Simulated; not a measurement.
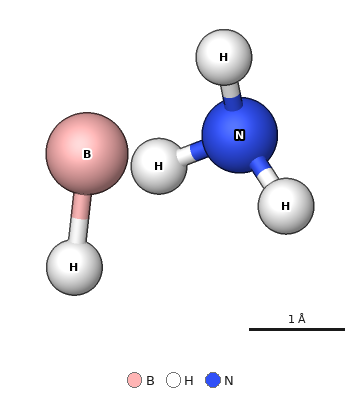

The input geometry (ball-and-stick view, seen at a tilt). Bond lengths as drawn: B–H 1.24 Å and H–N 1.01 to 1.03 Å.

**Geometry relaxation, with input and output: BNH4 (part 1 of 2)**

The run: geometry relaxation of BNH4. Method and program: RKS B3LYP/def2-SVPD.

It belongs to a series of runs on one base structure; here: end point B relaxed.

## Input
```yaml
crystal:
  periodic: [false, false, false]
  atoms:
    - { symbol: B, position_ang: [-0.754105, 0.007956, 0.214079] }
    - { symbol: H, position_ang: [1.386698, 0.001776, 1.273582] }
    - { symbol: "N", position_ang: [1.98722, 0.001354, 0.431075] }
    - { symbol: H, position_ang: [1.87102, -0.838755, -0.125927] }
    - { symbol: H, position_ang: [1.87324, 0.843273, -0.123652] }
    - { symbol: H, position_ang: [-0.572774, -0.015604, -1.013756] }
basis:
  gaussian: { orbitals: def2-SVPD }
hamiltonian:
  xc: b3lyp
relax:
  f_tol: 0.03
  max_steps: 50
output:
  orbitals: {}
```

Hardware: 1 thread of Intel Xeon (Granite Rapids), 32 GiB of memory available, shared host.

Launch command:
```bash
dft run input.yaml --threads 1 --pin off --max-ram 2048MiB --backend cpu --events-out ev --progress --plain --runs-dir out
```

## The program's output
```
The last accepted step is kept in [file] (removed where the run ends without a failure and the disk answers)
Engine: dft, x86_64-unknown-linux-gnu
Functional definition: B3LYP
  parameter a0 = 0.2
  parameter ax = 0.72
  parameter ac = 0.81
  exchange = (1 - a0 - ax)*slater_x + ax*b88_x + a0*exact_x
  correlation = (1 - ac)*vwn_rpa_c + ac*lyp_c
590 factors; their error is unknown
mean field evaluation 1: about -2220.7038 eV, gradient 5.0e1 eV
mean field evaluation 2: about -2196.7985 eV, gradient 1.0e2 eV
mean field evaluation 4: about -2225.8269 eV, gradient 2.5e0 eV
mean field evaluation 8: about -2225.8413 eV, gradient 3.1e-2 eV
mean field -2225.84133275 eV, -81.7981602492 hartree, gradient 2.7e-5 eV, S^2 0.000000; 0 other end points of the search recorded, 0 dependent functions left out
the calculation of the forces begins
reference -2225.84156127 eV, -81.7981686470 hartree; 8, 8 occupied and 64, 64 virtual orbitals, 590 factors
relax step   1: F+E_penalty+E_count = -2225.84133275 eV  Δ(F+E_penalty+E_count) = +0.000e0 eV  max|allowed force component| = 6.585e-1 eV/Å  Δτ_max = 0.0000 Å  (27 SCF iters, accepted)
these checks for a lower state are left out or cut short: starts, cluster_reference, orbital_swaps, neighbouring_geometries, increment
590 factors; their error is unknown
mean field evaluation 16: about -2225.7855 eV, gradient 4.8e0 eV
mean field -2225.84792344 eV, -81.7984024525 hartree, gradient 2.2e-5 eV, S^2 0.000000; 0 other end points of the search recorded, 0 dependent functions left out
[... from here on the field's lines of each further geometry are left out, up to the last ...]
relax step   2: F+E_penalty+E_count = -2225.84792344 eV  Δ(F+E_penalty+E_count) = -6.591e-3 eV  max|allowed force component| = 2.158e-1 eV/Å  Δτ_max = 0.1437 Å  (28 SCF iters, accepted)
relax step   3: F+E_penalty+E_count = -2225.85067093 eV  Δ(F+E_penalty+E_count) = -2.747e-3 eV  max|allowed force component| = 1.896e-1 eV/Å  Δτ_max = 0.0835 Å  (28 SCF iters, accepted)
relax step   4: F+E_penalty+E_count = -2225.85254469 eV  Δ(F+E_penalty+E_count) = -1.874e-3 eV  max|allowed force component| = 1.563e-1 eV/Å  Δτ_max = 0.0279 Å  (29 SCF iters, accepted)
relax step   5: F+E_penalty+E_count = -2225.85352567 eV  Δ(F+E_penalty+E_count) = -9.810e-4 eV  max|allowed force component| = 1.610e-1 eV/Å  Δτ_max = 0.0177 Å  (30 SCF iters, accepted)
relax step   6: F+E_penalty+E_count = -2225.85461112 eV  Δ(F+E_penalty+E_count) = -1.085e-3 eV  max|allowed force component| = 1.062e-1 eV/Å  Δτ_max = 0.0246 Å  (29 SCF iters, accepted)
relax step   7: F+E_penalty+E_count = -2225.85600231 eV  Δ(F+E_penalty+E_count) = -1.391e-3 eV  max|allowed force component| = 1.167e-1 eV/Å  Δτ_max = 0.0464 Å  (29 SCF iters, accepted)
relax step   8: F+E_penalty+E_count = -2225.85794255 eV  Δ(F+E_penalty+E_count) = -1.940e-3 eV  max|allowed force component| = 3.375e-1 eV/Å  Δτ_max = 0.0664 Å  (29 SCF iters, accepted)
relax step   9: F+E_penalty+E_count = -2225.85034658 eV  Δ(F+E_penalty+E_count) = +7.596e-3 eV  max|allowed force component| = 1.700e0 eV/Å  Δτ_max = 0.1147 Å  (35 SCF iters, rejected (line search))
relax step  10: F+E_penalty+E_count = -2225.86960782 eV  Δ(F+E_penalty+E_count) = -1.167e-2 eV  max|allowed force component| = 5.557e-1 eV/Å  Δτ_max = 0.0557 Å  (29 SCF iters, accepted)
relax step  11: F+E_penalty+E_count = -2225.93371076 eV  Δ(F+E_penalty+E_count) = -6.410e-2 eV  max|allowed force component| = 1.163e0 eV/Å  Δτ_max = 0.0975 Å  (33 SCF iters, accepted)
relax step  12: F+E_penalty+E_count = -2226.17277647 eV  Δ(F+E_penalty+E_count) = -2.391e-1 eV  max|allowed force component| = 1.609e0 eV/Å  Δτ_max = 0.1463 Å  (32 SCF iters, accepted)
relax step  13: F+E_penalty+E_count = -2226.46682525 eV  Δ(F+E_penalty+E_count) = -2.940e-1 eV  max|allowed force component| = 1.948e0 eV/Å  Δτ_max = 0.1957 Å  (33 SCF iters, accepted)
relax step  14: F+E_penalty+E_count = -2226.55378122 eV  Δ(F+E_penalty+E_count) = -8.696e-2 eV  max|allowed force component| = 6.284e-1 eV/Å  Δτ_max = 0.1178 Å  (28 SCF iters, accepted)
relax step  15: F+E_penalty+E_count = -2226.60435852 eV  Δ(F+E_penalty+E_count) = -5.058e-2 eV  max|allowed force component| = 5.565e-1 eV/Å  Δτ_max = 0.1097 Å  (29 SCF iters, accepted)
relax step  16: F+E_penalty+E_count = -2226.53650890 eV  Δ(F+E_penalty+E_count) = +6.785e-2 eV  max|allowed force component| = 1.314e0 eV/Å  Δτ_max = 0.1191 Å  (29 SCF iters, rejected (line search))
relax step  17: F+E_penalty+E_count = -2226.63140303 eV  Δ(F+E_penalty+E_count) = -2.704e-2 eV  max|allowed force component| = 1.182e-1 eV/Å  Δτ_max = 0.0531 Å  (27 SCF iters, accepted)
relax step  18: F+E_penalty+E_count = -2226.63246080 eV  Δ(F+E_penalty+E_count) = -1.058e-3 eV  max|allowed force component| = 2.798e-2 eV/Å  Δτ_max = 0.0153 Å  (29 SCF iters, accepted)
relax step  19: F+E_penalty+E_count = -2226.63252640 eV  Δ(F+E_penalty+E_count) = -6.560e-5 eV  max|allowed force component| = 7.690e-3 eV/Å  Δτ_max = 0.0023 Å  (23 SCF iters, accepted)
relax step  20: F+E_penalty+E_count = -2226.63253297 eV  Δ(F+E_penalty+E_count) = -6.569e-6 eV  max|allowed force component| = 4.405e-3 eV/Å  Δτ_max = 0.0005 Å  (22 SCF iters, accepted)
relax step  21: F+E_penalty+E_count = -2226.63254686 eV  Δ(F+E_penalty+E_count) = -1.389e-5 eV  max|allowed force component| = 1.039e-2 eV/Å  Δτ_max = 0.0022 Å  (24 SCF iters, accepted)
relax step  22: F+E_penalty+E_count = -2226.63258660 eV  Δ(F+E_penalty+E_count) = -3.974e-5 eV  max|allowed force component| = 2.808e-2 eV/Å  Δτ_max = 0.0075 Å  (29 SCF iters, accepted)
relax step  23: F+E_penalty+E_count = -2226.63255922 eV  Δ(F+E_penalty+E_count) = +2.738e-5 eV  max|allowed force component| = 1.797e-1 eV/Å  Δτ_max = 0.0735 Å  (29 SCF iters, rejected (line search))
relax step  24: F+E_penalty+E_count = -2226.63286962 eV  Δ(F+E_penalty+E_count) = -2.830e-4 eV  max|allowed force component| = 8.860e-2 eV/Å  Δτ_max = 0.0358 Å  (29 SCF iters, accepted)
relax step  25: F+E_penalty+E_count = -2226.63309741 eV  Δ(F+E_penalty+E_count) = -2.278e-4 eV  max|allowed force component| = 1.395e-1 eV/Å  Δτ_max = 0.0456 Å  (29 SCF iters, accepted)
relax step  26: F+E_penalty+E_count = -2226.63054413 eV  Δ(F+E_penalty+E_count) = +2.553e-3 eV  max|allowed force component| = 2.271e-1 eV/Å  Δτ_max = 0.0886 Å  (29 SCF iters, rejected (line search))
relax step  27: F+E_penalty+E_count = -2226.63422536 eV  Δ(F+E_penalty+E_count) = -1.128e-3 eV  max|allowed force component| = 5.507e-2 eV/Å  Δτ_max = 0.0433 Å  (29 SCF iters, accepted)
the calculation of the forces begins
reference -2226.63458337 eV, -81.8273116718 hartree; 8, 8 occupied and 64, 64 virtual orbitals, 590 factors
relax step  28: F+E_penalty+E_count = -2226.63435348 eV  Δ(F+E_penalty+E_count) = -1.281e-4 eV  max|allowed force component| = 1.892e-2 eV/Å  Δτ_max = 0.0063 Å  (29 SCF iters, accepted)
```

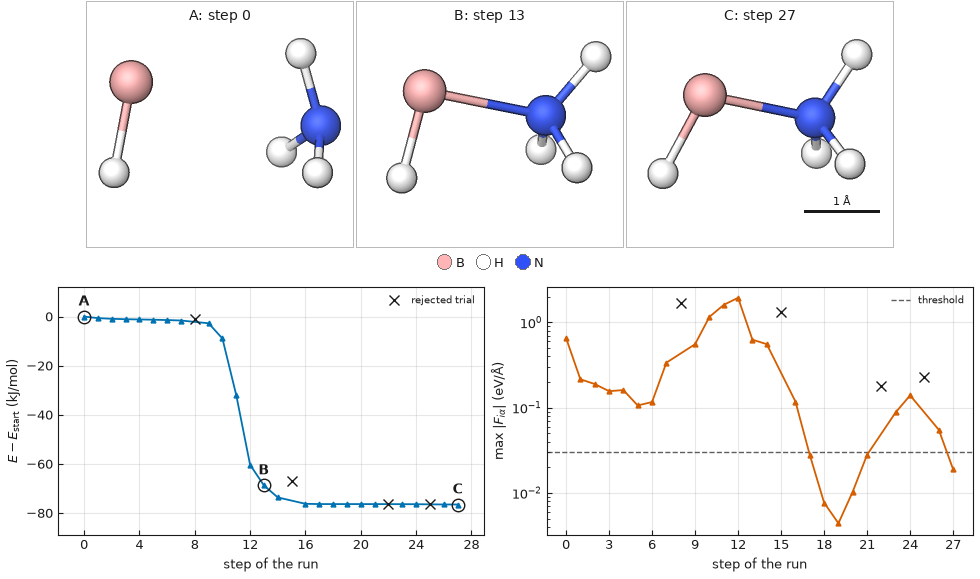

Frames of the relaxation (ball-and-stick view, seen at a tilt) above the curves, on which the letters mark them (the first geometry is step 0 here and step 1 in the log).

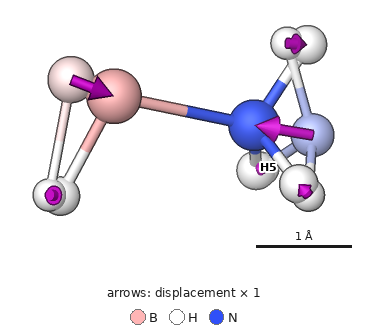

Start (faint) and end (solid) with the displacements as pink arrows, at true length (ball-and-stick view, seen at a tilt). The two geometries are laid on each other by the best rigid fit. The largest move after the best rigid fit is that of N3, 0.65 Å. By element the largest moves are N 0.65 Å, B 0.49 Å, H 0.25 Å. Distances before and after: B1–N3 2.750 → 1.658 Å, H2–N3 1.035 → 1.018 Å, N3–H4 1.015 → 1.030 Å, B1–H6 1.241 → 1.233 Å. New bonds form: B1–N3 (2.75 → 1.66 Å). Among the angles that change: H2–N3–H4 112.4° → 106.5°, H4–N3–H5 112.0° → 107.3°, H2–N3–H5 112.3° → 108.9°. Over 27 geometry steps the energy falls by 76.5 kJ/mol. Largest force component: 0.66 eV/Å at the start, 0.019 eV/Å at the end. The line search rejected the trial steps at points 8, 15, 22, 25 (counted from 0) and went back. (Atoms are counted from 1 in the order of the input.)

```
590 factors; their error is unknown
mean field -2226.63435348 eV, -81.8273032233 hartree, gradient 2.4e-5 eV, S^2 0.000000; 1 other end points of the search recorded, 0 dependent functions left out
the calculation of the forces begins
reference -2226.63458337 eV, -81.8273116718 hartree; 8, 8 occupied and 64, 64 virtual orbitals, 590 factors
Total energy: -2226.63458337 eV, -81.8273116718 hartree
Atom 0 at    -0.297510    -0.162434     0.185264 Å, force     0.013832     0.001573     0.001933 eV/Å
Atom 1 at     1.613574     0.054853     1.326002 Å, force    -0.006314    -0.003416    -0.015549 eV/Å
Atom 2 at     1.341927     0.024920     0.345174 Å, force    -0.001369    -0.006765     0.018915 eV/Å
Atom 3 at     1.730712    -0.847897    -0.039107 Å, force    -0.003497     0.001755     0.002929 eV/Å
Atom 4 at     1.795567     0.808591    -0.151343 Å, force     0.000199     0.006792    -0.005170 eV/Å
Atom 5 at    -0.392970     0.121968    -1.010589 Å, force    -0.002851     0.000061    -0.003058 eV/Å
Dipole moment:     1.248683     0.208919    -0.170226 e Å
```

## Trajectory as extended XYZ (Å, eV, eV/Å), 28 frames, from step=1 to step=28
```
6
Properties=species:S:1:pos:R:3:forces:R:3 step=1 energy=-2225.84133
B    -0.7541    0.0080    0.2141    0.0670  -0.0009   0.0215
H     1.3867    0.0018    1.2736    0.4140   0.0001  -0.6585
N     1.9872    0.0014    0.4311   -0.4747  -0.0012   0.6079
H     1.8710   -0.8388   -0.1259   -0.0032   0.0356   0.0163
H     1.8732    0.8433   -0.1237   -0.0031  -0.0342   0.0147
H    -0.5728   -0.0156   -1.0138    0.0000   0.0006  -0.0019
6
Properties=species:S:1:pos:R:3:forces:R:3 step=2 energy=-2225.84792
B    -0.6615    0.0073    0.2696    0.0229  -0.0025  -0.0945
H     1.2634    0.0022    1.1999    0.2012   0.0022  -0.0996
N     1.9364    0.0011    0.4265   -0.2158   0.0009   0.1304
H     1.8696   -0.8375   -0.1418    0.0335   0.0480   0.0114
H     1.8741    0.8424   -0.1388    0.0316  -0.0506   0.0137
H    -0.4906   -0.0154   -0.9599   -0.0735   0.0020   0.0387
6
Properties=species:S:1:pos:R:3:forces:R:3 step=3 energy=-2225.85067
B    -0.6586    0.0061    0.2478   -0.0686  -0.0012  -0.0417
H     1.2962    0.0026    1.2200    0.1446   0.0007  -0.1062
N     1.9541    0.0013    0.4369   -0.1896   0.0011   0.0557
H     1.8818   -0.8373   -0.1298    0.0340   0.0174   0.0148
H     1.8856    0.8419   -0.1277    0.0328  -0.0199   0.0159
H    -0.5677   -0.0146   -0.9919    0.0468   0.0018   0.0615
6
Properties=species:S:1:pos:R:3:forces:R:3 step=4 energy=-2225.85255
B    -0.6865    0.0067    0.2480   -0.0027  -0.0018  -0.0440
H     1.3014    0.0022    1.2188    0.1170   0.0007  -0.0879
N     1.9568    0.0014    0.4351   -0.1563   0.0000   0.0731
H     1.8887   -0.8382   -0.1300    0.0174   0.0192   0.0076
H     1.8901    0.8421   -0.1288    0.0179  -0.0196   0.0074
H    -0.5593   -0.0142   -0.9878    0.0067   0.0015   0.0438
6
Properties=species:S:1:pos:R:3:forces:R:3 step=5 energy=-2225.85353
B    -0.6781    0.0003    0.2423   -0.0185   0.0013   0.1610
H     1.3106    0.0047    1.2299    0.0523  -0.0040  -0.0393
N     1.9401    0.0017    0.4294   -0.0712   0.0049   0.0006
H     1.8826   -0.8414   -0.1298    0.0035  -0.0005   0.0205
H     1.8832    0.8423   -0.1337    0.0056  -0.0007   0.0176
H    -0.5471   -0.0077   -0.9826    0.0283  -0.0010  -0.1605
6
Properties=species:S:1:pos:R:3:forces:R:3 step=6 energy=-2225.85461
B    -0.6708    0.0008    0.2409   -0.0036   0.0005   0.1010
H     1.3286    0.0042    1.2430    0.0395  -0.0021  -0.0207
N     1.9321    0.0019    0.4243   -0.0692   0.0031  -0.0124
H     1.8629   -0.8424   -0.1315    0.0116   0.0006   0.0199
H     1.8612    0.8427   -0.1364    0.0137  -0.0014   0.0185
H    -0.5226   -0.0073   -0.9850    0.0080  -0.0006  -0.1062
6
Properties=species:S:1:pos:R:3:forces:R:3 step=7 energy=-2225.85600
B    -0.6544   -0.0022    0.2352    0.0160   0.0002   0.0325
H     1.3651    0.0052    1.2717    0.0726   0.0003  -0.0899
N     1.9110    0.0021    0.4139   -0.1167  -0.0008   0.0514
H     1.8316   -0.8466   -0.1322    0.0201   0.0031   0.0218
H     1.8297    0.8456   -0.1400    0.0196  -0.0027   0.0225
H    -0.4918   -0.0042   -0.9930   -0.0118  -0.0001  -0.0383
6
Properties=species:S:1:pos:R:3:forces:R:3 step=8 energy=-2225.85794
B    -0.6204   -0.0081    0.2274    0.0416   0.0001  -0.0557
H     1.4179    0.0068    1.3119    0.1969   0.0072  -0.3375
N     1.8682    0.0028    0.3969   -0.2971  -0.0184   0.3305
H     1.7933   -0.8565   -0.1296    0.0477   0.0041   0.0046
H     1.7847    0.8508   -0.1458    0.0451   0.0079   0.0071
H    -0.4523    0.0041   -1.0055   -0.0341  -0.0008   0.0510
```

Time and hardware: the B3LYP/def2-SVPD relaxation behind this (6 atoms in its input) took 17 s on one thread of Intel Xeon 6975P-C (Granite Rapids). The machine was shared with other jobs. The program was a development build.
